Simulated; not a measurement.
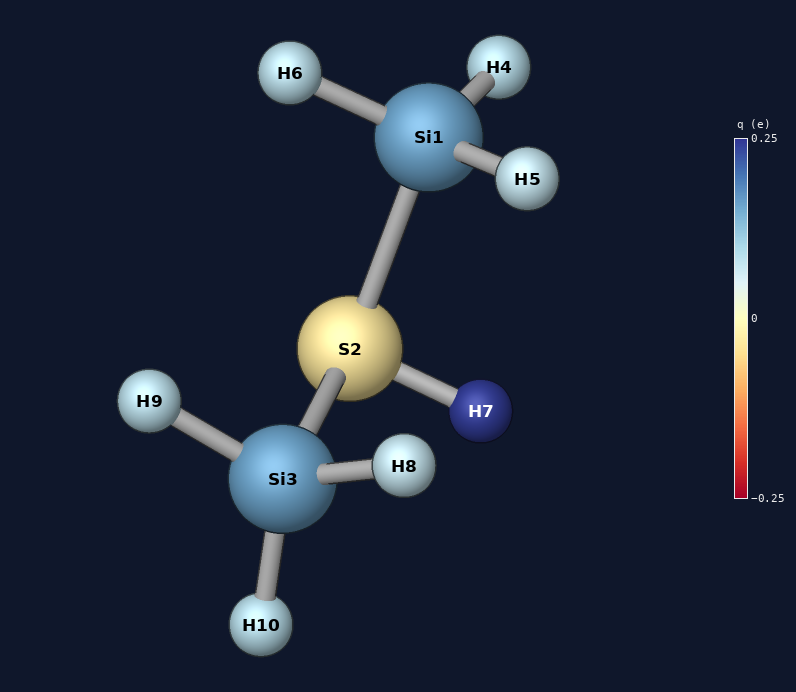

Atoms are coloured by their Mulliken charges. Charge +1, singlet. The computed structure is the end point of a PBE0-D4/def2-TZVP optimisation. No frequency run is at hand to confirm it as a minimum. Level of theory: RKS PBE0-D4/def2-TZVP.

Give the Mulliken charges atom by atom.

| atom | value (e) |
| --- | --- |
| Si1 | 0.16 |
| S2 | −0.03 |
| Si3 | 0.16 |
| H4 | 0.08 |
| H5 | 0.07 |
| H6 | 0.08 |
| H7 | 0.24 |
| H8 | 0.07 |
| H9 | 0.08 |
| H10 | 0.08 |

Mulliken values depend strongly on the basis set and can even reverse the polarity of a bond.

The PBE0-D4/def2-TZVP relaxation behind this (10 atoms in its input) took 39 s on 2 threads of Arm Neoverse V2. The host was shared, so the time is rough. The program was a development build.
